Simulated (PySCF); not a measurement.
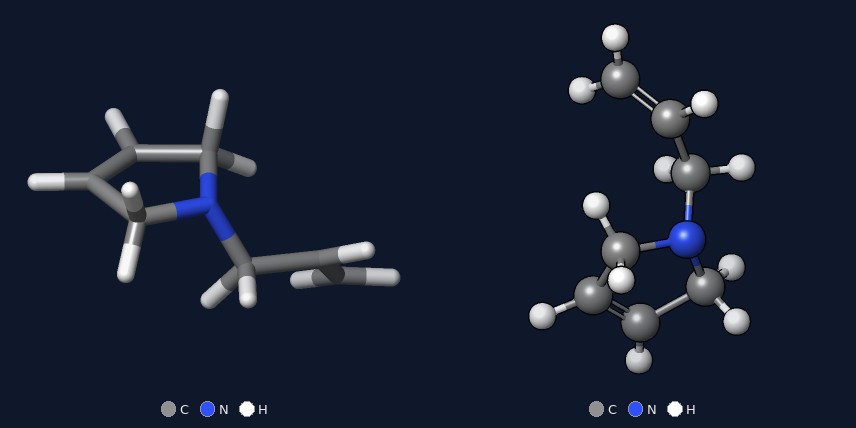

Two views of one molecule.

Geometry: a frame of a GFN2-xTB molecular-dynamics simulation, not a minimum.

What does the picture show?

Formula C₇H₁₁N. As SMILES it reads `C=CCN1CC=CC1`. Independent rings (smallest set): 1 of 5 members. Among its groups: tertiary amine, alkene. Coordination, clear cases only: 3 C trigonal planar; 3 C tetrahedral; 1 N trigonal pyramidal.

Run time: the PBE0/pcSseg-1 NMR shielding run behind this (19 atoms in its input) took 81 s (wall time) on one thread (processor not recorded).
